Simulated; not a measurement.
# Selenium, beta-Sn type under r²SCAN: ground state and equation of state

What does r²SCAN give for selenium in the beta-Sn type structure? We relax it, solve it on a dense k-mesh, switch on spin-orbit coupling, then scale the cell to 7 volumes from 88 to 112 % of the relaxed one and try a fit of the equation of state. The k-meshes are 12×12×8 for the relaxation; 22×22×11 for the dense run; 14×14×7 for spin-orbit coupling; 15×15×8 for the volumes.

Computed with an electronic-structure code (DFT r2SCAN, plane waves (500 eV) with PAW, scalar-relativistic; PBE-made PAW files, unless a step says otherwise).

### 1 The starting structure

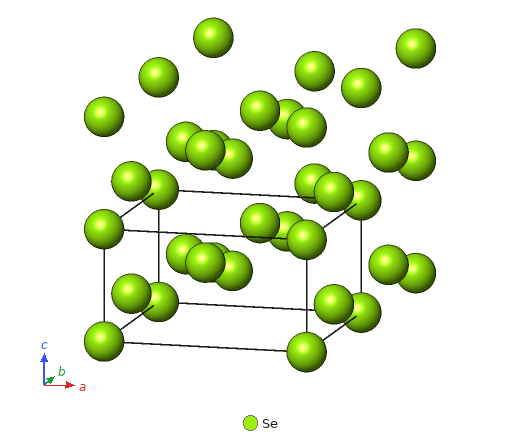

Start, viewed slightly off an axis; selenium green. 1×2×2 conventional cells are drawn; the run uses a primitive one. Any atoms on the faces are drawn again on the opposite ones.

Coordinates:

```cif
data_structure
_symmetry_space_group_name_H-M 'I4_1/amd:1'
_symmetry_Int_Tables_number 141
_cell_length_a 5.5152
_cell_length_b 5.5152
_cell_length_c 3.0113
_cell_angle_alpha 90.000
_cell_angle_beta 90.000
_cell_angle_gamma 90.000
_cell_volume 91.60
loop_
_atom_site_label
_atom_site_type_symbol
_atom_site_symmetry_multiplicity
_atom_site_Wyckoff_symbol
_atom_site_fract_x
_atom_site_fract_y
_atom_site_fract_z
_atom_site_occupancy
Se1 Se 4 a 0.00000 0.00000 0.00000 1
```

### 2 Relaxing cell and atoms

input.yaml

```yaml
crystal:
  lattice:
    - [-2.7576008224, 2.7576008224, 1.5056500491]
    - [2.7576008224, -2.7576008224, 1.5056500491]
    - [2.7576008224, 2.7576008224, -1.5056500491]
  atoms:
    - { symbol: Se, position: [0.0, 0.0, 0.0] }
    - { symbol: Se, position: [0.75, 0.25, 0.5] }
hamiltonian:
  xc: r2scan
  pseudopotentials:
    kind: paw
    paw:
      Se: "pseudopotentials/Se.paw"
basis:
  ecutwfc: 500
  fft_grid_basis: typed
kpoints:
  mp_grid: { grid: [12, 12, 8], shift: [0, 0, 0] }
magnetization:
  spin_polarized: false
scf:
  occupations: { method: fermi_dirac, width: 0.1 }
relax:
  max_steps: 60
  f_tol: 0.01
  cell: {}
```

Launch:

```sh
dft run input.yaml --threads 1 --pin off --max-ram 3584MiB --backend cpu --events-out ev --progress --plain --runs-dir out
```

Log:

```text
Warning: crystal.symmetry: narrowed to the stabiliser of the k-point mesh — unitary ops 16 → 4; excluded 12 operations that carry a point of the 12×12×8 mesh (shift [0, 0, 0]) off the mesh (the run samples exactly the mesh kpoints.mp_grid names, as under crystal.symmetry.detect: false, and its converged state has the mesh's symmetry, not the crystal's; ε∞, the Born charges and the force constants of a linear response (`dielectric:` by the response, `phonons.method: dfpt`) are averaged over those of the crystal's operations that the state keeps within a tolerance, where `mesh_tensors`, `unaveraged_element` or `gamma_mean_max_change_ev_ang2` stands beside them; a row that `dielectric.field_direction` solves alone is averaged likewise, with nothing beside; a Γ-centred mesh of equal divisions is mapped onto itself by every operation and keeps the whole group, as does a half-shifted one under kpoints.further_shifts: images)
Engine: dft, x86_64-unknown-linux-gnu
Pseudopotentials: kind: paw
Pseudopotential: Se, paw, valence charge 16, recommended cutoff 500 eV (meta_gga), <dir>
Functional definition: r2SCAN
  parameter k0 = 0.174
  parameter k1 = 0.065
  parameter a1 = 4.9479
  exchange = r2scan_x(k0 = k0, k1 = k1, a1 = a1)
  correlation = r2scan_c
Crystal: 2 atoms, lattice volume = 45.798 Å³
Basis set: ecut = 500 eV, 1173 PW (Γ), exchange–correlation on 128×128×128 points (64 copies of the dense FFT grid, shifted against one another)
Bands: 20, of which v1, the nominal top of the filled ones, is band 16 counted from 1 (15 counted from 0)
Symmetry: 4 space group operations
k-points: 320 of 1152
Non-local potential: Se, projectors of the file, l = 0: 2, l = 1: 2, l = 2: 3, l = 3: 1
PAW form: soft (Blöchl's): semilocal exchange-correlation on the pseudo side does not see the compensation charge
PAW frozen core: Se, regenerated for the run's functional (the file was generated under x = pbe(κ = 0.804, μ = 0.2195149727645171), c = pbe(β = 0.06672455060314922))
PAW one-centre angular grid: Se, 590 points (default); XC on 160 Gauss nodes
Initial density: superposition of atomic densities (neutral atoms: chi_scale 0, normalization atom), corrected by the library's trained network
Initial wavefunctions: pseudopotential atomic-orbital guess
Functional: x = r2scan, c = r2scan; τ floored in thin density (d = 2e-4 eV/Å³)
SCF iter   1: F=—  HF=-10955.212353 eV  |F-HF|=—  |Δ(HF+E_count)|=         —  Δρ=3.40e-3  dr2=5.12e-3  dr2_τ=1.66e-3  ethr=1.77e-3  ⟨swp⟩=5.1  Hψ=28954  notcnv=0
preconditioner: auto → Kerker (q_TF=auto, 2.570 Å⁻¹)  [metal: Δε(μ)=0.026 eV  Ē_g=11.463 eV  σ=0.100 eV  W_gap=0.07  n_scr=16 (ndim 8)  ℏωp=19.0 eV  f_vac=0.000  D(μ)=1.15/eV (n_scr^D=4)]
SCF iter   2: F=—  HF=-10955.218459 eV  |F-HF|=—  |Δ(HF+E_count)|=   6.11e-3  Δρ=2.49e-3  dr2=2.74e-3  dr2_τ=2.82e-5  ethr=1.60e-5  ⟨swp⟩=2.0  Hψ=15354  notcnv=0
SCF iter   3: F=—  HF=-10955.219130 eV  |F-HF|=—  |Δ(HF+E_count)|=   6.72e-4  Δρ=1.23e-3  dr2=7.87e-4  dr2_τ=7.47e-6  ethr=8.56e-6  ⟨swp⟩=1.0  Hψ=6400  notcnv=0
SCF iter   4: F=—  HF=-10955.219309 eV  |F-HF|=—  |Δ(HF+E_count)|=   1.79e-4  Δρ=2.03e-4  dr2=1.36e-5  dr2_τ=4.43e-7  ethr=2.46e-6  ⟨swp⟩=2.0  Hψ=8322  notcnv=0
SCF iter   5: F=—  HF=-10955.219314 eV  |F-HF|=—  |Δ(HF+E_count)|=   5.08e-6  Δρ=3.95e-5  dr2=7.62e-7  dr2_τ=2.83e-8  ethr=4.26e-8  ⟨swp⟩=2.0  Hψ=11545  notcnv=0
SCF iter   6: F=-10955.219314 eV  HF=-10955.219314 eV  |F-HF|=3.02e-8  |Δ(HF+E_count)|=   2.72e-8  Δρ=8.58e-6  dr2=2.85e-8  dr2_τ=1.34e-9  ethr=3.13e-10  ⟨swp⟩=4.0  Hψ=23197  notcnv=0
SCF 1 converged in 6 iterations: F = -10955.219314 eV  dr2 = 2.85e-8
relax step   1: F+E_penalty+E_count = -10955.21931418 eV  Δ(F+E_penalty+E_count) = +0.000e0 eV  max|allowed force component| = 3.775e-3 eV/Å  Δτ_max = 0.0000 Å  P = -1.838 GPa  Ω = 45.798 Å³  (6 SCF iters, dr2 threshold 1.00e-7 eV, accepted)
Crystal: 2 atoms, lattice volume = 43.639 Å³
Basis set: ecut = 500 eV, 1113 PW (Γ), exchange–correlation on 128×128×128 points (64 copies of the dense FFT grid, shifted against one another)
Initial density: handed on by an earlier stage of this run
Initial wavefunctions: those handed on with the density
iter 1 solved again at ethr=2.33e-6 eV; its pass at ethr=3.10e-3 eV (dr2=7.44e-4 eV) is discarded
SCF iter   1: F=—  HF=-10955.210974 eV  |F-HF|=—  |Δ(HF+E_count)|=         —  Δρ=1.43e-3  dr2=7.14e-4  dr2_τ=3.63e-3  ethr=2.33e-6  ⟨swp⟩=1.8  Hψ=38278  notcnv=0
preconditioner: auto → Kerker (q_TF=auto, 2.591 Å⁻¹)  [metal: Δε(μ)=0.018 eV  Ē_g=11.712 eV  σ=0.100 eV  W_gap=0.05  n_scr=16 (ndim 8)  ℏωp=19.5 eV  f_vac=0.000  D(μ)=1.13/eV (n_scr^D=4)]
SCF iter   2: F=—  HF=-10955.229295 eV  |F-HF|=—  |Δ(HF+E_count)|=   1.83e-2  Δρ=1.03e-3  dr2=5.18e-4  dr2_τ=4.58e-6  ethr=2.23e-6  ⟨swp⟩=3.0  Hψ=13161  notcnv=0
SCF iter   3: F=—  HF=-10955.229344 eV  |F-HF|=—  |Δ(HF+E_count)|=   4.93e-5  Δρ=4.16e-4  dr2=1.03e-4  dr2_τ=1.16e-6  ethr=1.62e-6  ⟨swp⟩=1.2  Hψ=6515  notcnv=0
SCF iter   4: F=—  HF=-10955.229348 eV  |F-HF|=—  |Δ(HF+E_count)|=   3.97e-6  Δρ=8.70e-5  dr2=1.63e-6  dr2_τ=9.99e-8  ethr=3.21e-7  ⟨swp⟩=2.0  Hψ=8342  notcnv=0
SCF iter   5: F=—  HF=-10955.229349 eV  |F-HF|=—  |Δ(HF+E_count)|=   7.26e-7  Δρ=3.06e-5  dr2=5.49e-7  dr2_τ=2.18e-8  ethr=5.09e-9  ⟨swp⟩=2.0  Hψ=11561  notcnv=0
SCF iter   6: F=-10955.229349 eV  HF=-10955.229349 eV  |F-HF|=6.62e-9  |Δ(HF+E_count)|=   8.87e-8  Δρ=7.86e-6  dr2=2.98e-8  dr2_τ=6.58e-10  ethr=6.25e-10  ⟨swp⟩=4.0  Hψ=22602  notcnv=0
SCF 2 converged in 6 iterations: F = -10955.229349 eV  dr2 = 2.98e-8
relax step   2: F+E_penalty+E_count = -10955.22934894 eV  Δ(F+E_penalty+E_count) = -1.003e-2 eV  max|allowed force component| = 9.260e-3 eV/Å  Δτ_max = 0.0000 Å  P = +1.546 GPa  Ω = 43.639 Å³  energy of the carried Pulay correction = +6.808e-5 eV  (6 SCF iters, dr2 threshold 2.00e-7 eV, accepted)
Crystal: 2 atoms, lattice volume = 44.053 Å³
Basis set: ecut = 500 eV, 1129 PW (Γ), exchange–correlation on 128×128×128 points (64 copies of the dense FFT grid, shifted against one another)
iter 1 solved again at ethr=1.15e-6 eV; its pass at ethr=3.10e-3 eV (dr2=3.68e-4 eV) is discarded
SCF iter   1: F=—  HF=-10955.237449 eV  |F-HF|=—  |Δ(HF+E_count)|=         —  Δρ=8.87e-4  dr2=2.64e-4  dr2_τ=2.61e-4  ethr=1.15e-6  ⟨swp⟩=2.0  Hψ=34470  notcnv=0
preconditioner: auto → Kerker (q_TF=auto, 2.587 Å⁻¹)  [metal: Δε(μ)=0.009 eV  Ē_g=11.644 eV  σ=0.100 eV  W_gap=0.02  n_scr=16 (ndim 8)  ℏωp=19.4 eV  f_vac=0.000  D(μ)=1.17/eV (n_scr^D=4)]
SCF iter   2: F=—  HF=-10955.238692 eV  |F-HF|=—  |Δ(HF+E_count)|=   1.24e-3  Δρ=5.44e-4  dr2=1.18e-4  dr2_τ=5.68e-7  ethr=8.24e-7  ⟨swp⟩=2.0  Hψ=8367  notcnv=0
SCF iter   3: F=—  HF=-10955.238679 eV  |F-HF|=—  |Δ(HF+E_count)|=   1.25e-5  Δρ=9.47e-5  dr2=5.36e-6  dr2_τ=1.34e-7  ethr=3.69e-7  ⟨swp⟩=2.0  Hψ=8208  notcnv=0
SCF iter   4: F=—  HF=-10955.238679 eV  |F-HF|=—  |Δ(HF+E_count)|=   4.98e-8  Δρ=4.49e-5  dr2=7.25e-7  dr2_τ=2.38e-8  ethr=1.67e-8  ⟨swp⟩=2.0  Hψ=11542  notcnv=0
SCF iter   5: F=-10955.238679 eV  HF=-10955.238679 eV  |F-HF|=1.01e-7  |Δ(HF+E_count)|=   1.80e-8  Δρ=1.96e-5  dr2=1.67e-7  dr2_τ=5.61e-9  ethr=6.25e-10  ⟨swp⟩=4.0  Hψ=23167  notcnv=0
SCF 3 converged in 5 iterations: F = -10955.238679 eV  dr2 = 1.67e-7
relax step   3: F+E_penalty+E_count = -10955.23867946 eV  Δ(F+E_penalty+E_count) = -9.331e-3 eV  max|allowed force component| = 1.475e-2 eV/Å  Δτ_max = 0.0001 Å  P = +0.786 GPa  Ω = 44.053 Å³  energy of the carried Pulay correction = +5.631e-5 eV  (5 SCF iters, dr2 threshold 2.00e-7 eV, accepted)
[... from here on, the SCF cycles and remarks between the steps are left out ...]
relax step   4: F+E_penalty+E_count = -10955.28659970 eV  Δ(F+E_penalty+E_count) = -4.792e-2 eV  max|allowed force component| = 2.732e-2 eV/Å  Δτ_max = 0.0047 Å  P = -0.519 GPa  Ω = 44.884 Å³  energy of the carried Pulay correction = +3.957e-5 eV  (7 SCF iters, dr2 threshold 2.00e-7 eV, accepted)
relax step   5: F+E_penalty+E_count = -10955.27271637 eV  Δ(F+E_penalty+E_count) = +1.388e-2 eV  max|allowed force component| = 6.676e-2 eV/Å  Δτ_max = 0.0381 Å  P = +3.259 GPa  Ω = 43.528 Å³  energy of the carried Pulay correction = +8.760e-5 eV  (5 SCF iters, dr2 threshold 2.00e-7 eV, rejected (line search))
relax step   6: F+E_penalty+E_count = -10955.29640093 eV  Δ(F+E_penalty+E_count) = -9.801e-3 eV  max|allowed force component| = 3.933e-2 eV/Å  Δτ_max = 0.0159 Å  P = +0.127 GPa  Ω = 44.715 Å³  energy of the carried Pulay correction = +4.752e-5 eV  (9 SCF iters, accepted)
relax step   7: F+E_penalty+E_count = -10955.32223862 eV  Δ(F+E_penalty+E_count) = -2.584e-2 eV  max|allowed force component| = 1.147e-2 eV/Å  Δτ_max = 0.0539 Å  P = +1.025 GPa  Ω = 44.642 Å³  energy of the carried Pulay correction = +5.133e-5 eV  (7 SCF iters, dr2 threshold 2.00e-7 eV, accepted)
relax step   8: F+E_penalty+E_count = -10955.37480545 eV  Δ(F+E_penalty+E_count) = -5.257e-2 eV  max|allowed force component| = 2.033e-2 eV/Å  Δτ_max = 0.0231 Å  P = +1.583 GPa  Ω = 44.589 Å³  energy of the carried Pulay correction = +5.461e-5 eV  (6 SCF iters, dr2 threshold 2.00e-7 eV, accepted)
relax step   9: F+E_penalty+E_count = -10955.42128583 eV  Δ(F+E_penalty+E_count) = -4.648e-2 eV  max|allowed force component| = 9.881e-2 eV/Å  Δτ_max = 0.0582 Å  P = +3.382 GPa  Ω = 44.515 Å³  energy of the carried Pulay correction = +5.941e-5 eV  (7 SCF iters, dr2 threshold 2.00e-7 eV, accepted)
relax step  10: F+E_penalty+E_count = -10955.45973575 eV  Δ(F+E_penalty+E_count) = -3.845e-2 eV  max|allowed force component| = 8.683e-2 eV/Å  Δτ_max = 0.0355 Å  P = +0.282 GPa  Ω = 45.450 Å³  energy of the carried Pulay correction = +3.111e-5 eV  (5 SCF iters, dr2 threshold 2.00e-7 eV, accepted)
relax step  11: F+E_penalty+E_count = -10955.49313776 eV  Δ(F+E_penalty+E_count) = -3.340e-2 eV  max|allowed force component| = 1.919e-1 eV/Å  Δτ_max = 0.0514 Å  P = -0.374 GPa  Ω = 46.435 Å³  energy of the carried Pulay correction = +3.209e-6 eV  (7 SCF iters, dr2 threshold 2.00e-7 eV, accepted)
relax step  12: F+E_penalty+E_count = -10955.70155673 eV  Δ(F+E_penalty+E_count) = -2.084e-1 eV  max|allowed force component| = 5.314e-1 eV/Å  Δτ_max = 0.1488 Å  P = +0.160 GPa  Ω = 47.761 Å³  energy of the carried Pulay correction = -3.967e-5 eV  (9 SCF iters, dr2 threshold 2.00e-7 eV, accepted)
relax step  13: F+E_penalty+E_count = -10955.76034099 eV  Δ(F+E_penalty+E_count) = -5.878e-2 eV  max|allowed force component| = 4.584e-1 eV/Å  Δτ_max = 0.1949 Å  P = +1.327 GPa  Ω = 49.991 Å³  energy of the carried Pulay correction = -1.018e-4 eV  (6 SCF iters, dr2 threshold 2.00e-7 eV, accepted)
relax step  14: F+E_penalty+E_count = -10955.78562270 eV  Δ(F+E_penalty+E_count) = -2.528e-2 eV  max|allowed force component| = 1.098e-1 eV/Å  Δτ_max = 0.0240 Å  P = +0.220 GPa  Ω = 51.174 Å³  energy of the carried Pulay correction = -1.251e-4 eV  (5 SCF iters, dr2 threshold 2.00e-7 eV, accepted)
relax step  15: F+E_penalty+E_count = -10955.81311621 eV  Δ(F+E_penalty+E_count) = -2.749e-2 eV  max|allowed force component| = 9.638e-2 eV/Å  Δτ_max = 0.0310 Å  P = +0.224 GPa  Ω = 53.279 Å³  energy of the carried Pulay correction = -1.815e-4 eV  (5 SCF iters, dr2 threshold 2.00e-7 eV, accepted)
relax step  16: F+E_penalty+E_count = -10955.82752426 eV  Δ(F+E_penalty+E_count) = -1.441e-2 eV  max|allowed force component| = 7.233e-2 eV/Å  Δτ_max = 0.0324 Å  P = +0.155 GPa  Ω = 52.575 Å³  energy of the carried Pulay correction = -1.662e-4 eV  (5 SCF iters, dr2 threshold 2.00e-7 eV, accepted)
relax step  17: F+E_penalty+E_count = -10955.81933938 eV  Δ(F+E_penalty+E_count) = +8.185e-3 eV  max|allowed force component| = 9.576e-2 eV/Å  Δτ_max = 0.0515 Å  P = +0.251 GPa  Ω = 51.398 Å³  energy of the carried Pulay correction = -1.388e-4 eV  (5 SCF iters, dr2 threshold 2.00e-7 eV, rejected (line search))
relax step  18: F+E_penalty+E_count = -10955.83095735 eV  Δ(F+E_penalty+E_count) = -3.433e-3 eV  max|allowed force component| = 8.069e-3 eV/Å  Δτ_max = 0.0166 Å  P = -0.350 GPa  Ω = 52.772 Å³  energy of the carried Pulay correction = -1.718e-4 eV  (8 SCF iters, accepted)
relax step  19: F+E_penalty+E_count = -10955.83134923 eV  Δ(F+E_penalty+E_count) = -3.919e-4 eV  max|allowed force component| = 1.205e-3 eV/Å  Δτ_max = 0.0022 Å  P = -0.016 GPa  Ω = 52.452 Å³  energy of the carried Pulay correction = -1.637e-4 eV  (4 SCF iters, dr2 threshold 2.00e-7 eV, accepted)
relax step  20: F+E_penalty+E_count = -10955.83443501 eV  Δ(F+E_penalty+E_count) = -3.086e-3 eV  max|allowed force component| = 1.592e-3 eV/Å  Δτ_max = 0.0000 Å  P = +0.081 GPa  Ω = 52.452 Å³  stress off target by 2.71e-1 GPa  SCF on the basis re-selected at this cell (its energy is not comparable with the rows above)  (6 SCF iters)
relax step  21: F+E_penalty+E_count = -10955.83464355 eV  Δ(F+E_penalty+E_count) = -2.085e-4 eV  max|allowed force component| = 1.369e-3 eV/Å  Δτ_max = 0.0014 Å  P = +0.002 GPa  Ω = 52.523 Å³  energy of the carried Pulay correction = -3.513e-6 eV  (3 SCF iters, dr2 threshold 1.84e-7 eV, accepted)
iter 1 solved again at ethr=1.65e-7 eV; its pass at ethr=3.10e-3 eV (dr2=5.27e-5 eV) is discarded
SCF iter   1: F=—  HF=-10955.834644 eV  |F-HF|=—  |Δ(HF+E_count)|=         —  Δρ=2.89e-5  dr2=1.44e-7  dr2_τ=3.63e-9  ethr=1.65e-7  ⟨swp⟩=2.4  Hψ=44007  notcnv=0
preconditioner: auto → LDOS  [metal: Δε(μ)=0.025 eV  Ē_g=11.587 eV  σ=0.100 eV  W_gap=0.06  n_scr=12 (ndim 8)  ℏωp=17.7 eV  f_vac=0.111  D(μ)=0.80/eV (n_scr^D=4)  β→1.0]
SCF iter   2: F=—  HF=-10955.834647 eV  |F-HF|=—  |Δ(HF+E_count)|=   2.87e-6  Δρ=7.59e-6  dr2=4.37e-8  dr2_τ=6.97e-10  ethr=4.49e-10  ⟨swp⟩=2.0  Hψ=11610  notcnv=0
SCF iter   3: F=—  HF=-10955.834647 eV  |F-HF|=—  |Δ(HF+E_count)|=   2.18e-8  Δρ=1.86e-6  dr2=9.57e-10  dr2_τ=2.05e-10  ethr=1.37e-10  ⟨swp⟩=2.6  Hψ=11508  notcnv=0
SCF iter   4: F=—  HF=-10955.834647 eV  |F-HF|=—  |Δ(HF+E_count)|=   6.23e-9  Δρ=2.43e-7  dr2=2.66e-11  dr2_τ=1.45e-12  ethr=2.99e-12  ⟨swp⟩=2.3  Hψ=11309  notcnv=0
SCF iter   5: F=-10955.834647 eV  HF=-10955.834647 eV  |F-HF|=2.55e-11  |Δ(HF+E_count)|=  1.82e-11  Δρ=8.56e-8  dr2=1.18e-12  dr2_τ=6.65e-13  ethr=1.00e-12  ⟨swp⟩=5.0  Hψ=26564  notcnv=0
SCF 22 converged in 5 iterations: F = -10955.834647 eV  dr2 = 1.18e-12
relax step  22: F+E_penalty+E_count = -10955.83464732 eV  Δ(F+E_penalty+E_count) = -3.768e-6 eV  max|allowed force component| = 1.556e-3 eV/Å  Δτ_max = 0.0000 Å  P = +0.003 GPa  Ω = 52.523 Å³  stress off target by 3.84e-2 GPa  SCF on the basis re-selected at this cell (its energy is not comparable with the rows above)  (5 SCF iters)
basis re-selected at this cell: Δ(F+E_penalty+E_count) = -3.768e-6 eV, ΔP = +0.000 GPa vs the last step (what re-selecting the basis moved, of the pressure what is left beyond the Pulay correction that the steps carried, after the strain that the cell walked since its last selection, with what the two solves' SCF thresholds leave and, on support functions, any second-order correction that the steps lacked; it is no measure of the basis error at this ecutwfc). This SCF's stress stands 3.84e-2 GPa from its target on what of the cell is left free (relax.cell.stress_tol is 5.00e-2 GPa) and its largest allowed force component is 1.56e-3 eV/Å (relax.f_tol is 1.00e-2 eV/Å): within both
SCF converged after 5 iterations
Free energy (F): -10955.834647 eV
Harris-Foulkes:  -10955.834647 eV  (|F-HF|=2.55e-11)
Internal energy: -10955.808734 eV  (E = F + TS)
E sigma→0 (E₀):  -10955.821691 eV
Entropy (-TS):   -0.025913 eV (-12.957 meV/atom)
Fermi energy:    7.287450 eV
--- Per-component energies (eV) ---
  E_band       = -832.764744
  E_kinetic    = 233.601176
  E_local      = -5076.367943  (includes V_loc(G=0)·N_el)
  E_nonlocal   = -1187.372284
  E_hartree    = 2493.138590
  E_xc         = -194.602163
  E_vxc        = -209.436106  (∫ρ·V_xc dr)
  E_paw        = -3851.957655  (= ΣΔE_a)
  E_vpaw       = 409.846207  (= ΣTr[D̂ρ^β])
  E_aug_tail   = -0.000414  (compensation charges beyond the density's cutoff)
  E_vtau       = 10.687380  (kinetic-family band-sum trace: ∫τ·v_τ [+ j·A + Jᵃ·Aᵃ] dr)
  E_ewald      = -3368.718500
  E_core_change = -3.529541  (= ΣΔE_core)
  E_smearing   = -0.025913  (= −TS)
  E_closure    = 0.000000  (closes the sum)
  Σ components = -10955.834647   (vs F -10955.834647, Δ=0.00e0)
--- Forces (eV/Å), atoms counted from 1 ---
  atom   1  Se     0.00155552    -0.00155552     0.00000000
  atom   2  Se    -0.00155552     0.00155552    -0.00000000
  max |Σ_I F_I| component: 8.67e-19 eV/Å
--- Stress (GPa, compression-positive) ---
        0.020465       0.009953      -0.013831
        0.009953       0.020465      -0.013831
       -0.013831      -0.013831      -0.032831
  P = ⅓ Tr σ = 0.0027 GPa (0.027 kbar)
--- Relaxed structure (20 steps of the walk, 18 accepted, 2 SCFs on fresh bases) ---
  F+E_penalty+E_count = -10955.83464732 eV   max|allowed force component| = 1.556e-3 eV/Å   (the final SCF, on the basis selected at the relaxed cell)
  cell:  # Å, volume = 52.5235 Å³
    - [-3.0418651899945086, 2.695807343871741, 1.3931766887768353]
    - [2.695807343871741, -3.0418651899945086, 1.3931766887768353]
    - [3.5370932897477765, 3.5370932897477765, -2.0269822677269653]
  atoms:
    - { symbol: Se, position: [0.06058636430183234, -0.06058636430183234, -5.301414891778368e-34] }
    - { symbol: Se, position: [0.6894136356981675, 0.31058636430183223, 0.5] }
```

Wall time 15 min (1 thread of Intel Xeon Platinum 8259CL at 2.50GHz (Skylake/Cascade Lake), shared host); peak memory 0.98 GiB.

Relaxation path:

| step | energy change (meV/atom) | largest force (eV/Å) | pressure (GPa) | volume (Å³/atom) | accepted |
| --- | --- | --- | --- | --- | --- |
| 1 | 0.00 | 0.0038 | -1.84 | 22.899 | yes |
| 2 | -5.02 | 0.0093 | 1.55 | 21.820 | yes |
| 3 | -9.68 | 0.0147 | 0.79 | 22.027 | yes |
| 4 | -33.64 | 0.0273 | -0.52 | 22.442 | yes |
| 5 | -26.70 | 0.0668 | 3.26 | 21.764 | no |
| 6 | -38.54 | 0.0393 | 0.13 | 22.357 | yes |
| 7 | -51.46 | 0.0115 | 1.03 | 22.321 | yes |
| 8 | -77.75 | 0.0203 | 1.58 | 22.294 | yes |
| 9 | -100.99 | 0.0988 | 3.38 | 22.258 | yes |
| 10 | -120.21 | 0.0868 | 0.28 | 22.725 | yes |
| 11 | -136.91 | 0.1919 | -0.37 | 23.217 | yes |
| 12 | -241.12 | 0.5314 | 0.16 | 23.881 | yes |
| 13 | -270.51 | 0.4584 | 1.33 | 24.995 | yes |
| 14 | -283.15 | 0.1098 | 0.22 | 25.587 | yes |
| 15 | -296.90 | 0.0964 | 0.22 | 26.640 | yes |
| 16 | -304.11 | 0.0723 | 0.16 | 26.288 | yes |
| 17 | -300.01 | 0.0958 | 0.25 | 25.699 | no |
| 18 | -305.82 | 0.0081 | -0.35 | 26.386 | yes |
| 19 | -306.02 | 0.0012 | -0.02 | 26.226 | yes |
| 20 | -307.56 | 0.0016 | 0.08 | 26.226 | yes |
| 21 | -307.66 | 0.0014 | 0.00 | 26.262 | yes |
| 22 | -307.67 | 0.0016 | 0.00 | 26.262 | yes |

Steps that repeat a cell are solved on a basis chosen anew, so their changes of energy are no gain of the relaxation.

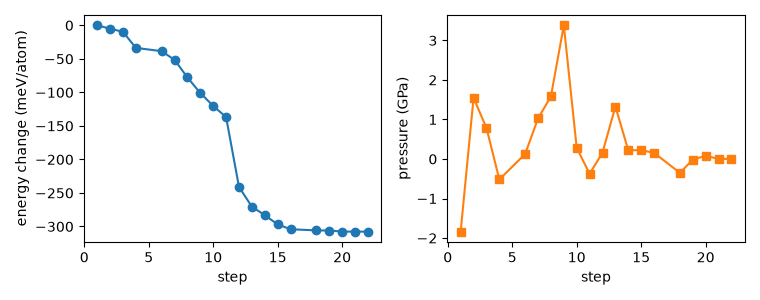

Energy and pressure over the accepted steps.

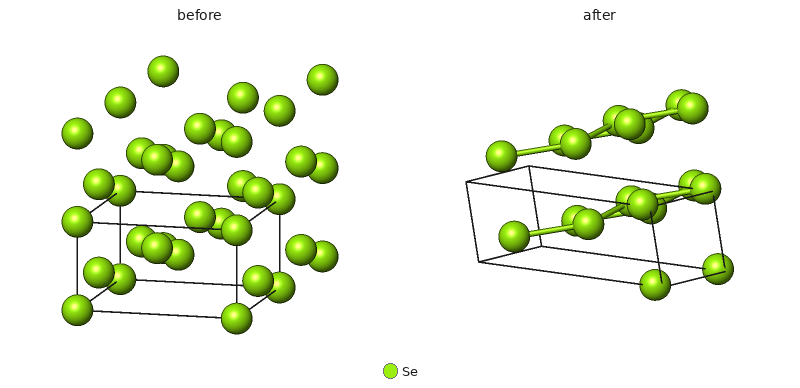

Start and end of the relaxation side by side. The cells drawn are those of the first picture.

The cell of the run, before and after:

|  | before | after | change |
| --- | --- | --- | --- |
| a (Å) | 4.180 | 4.297 | +2.8 % |
| b (Å) | 4.180 | 4.297 | +2.8 % |
| c (Å) | 4.180 | 5.397 | +29.1 % |
| α (°) | 97.45 | 100.05 | +2.7 % |
| β (°) | 97.45 | 100.05 | +2.7 % |
| γ (°) | 137.78 | 141.56 | +2.7 % |
| volume (Å³/atom) | 22.899 | 26.262 | +14.7 % |
| shortest distance (Å) | 2.859 | 2.516 | -12.0 % |
| space group (spins left aside) | I4_1/amd | C2/c | changed |

[end of part 1 of 2]
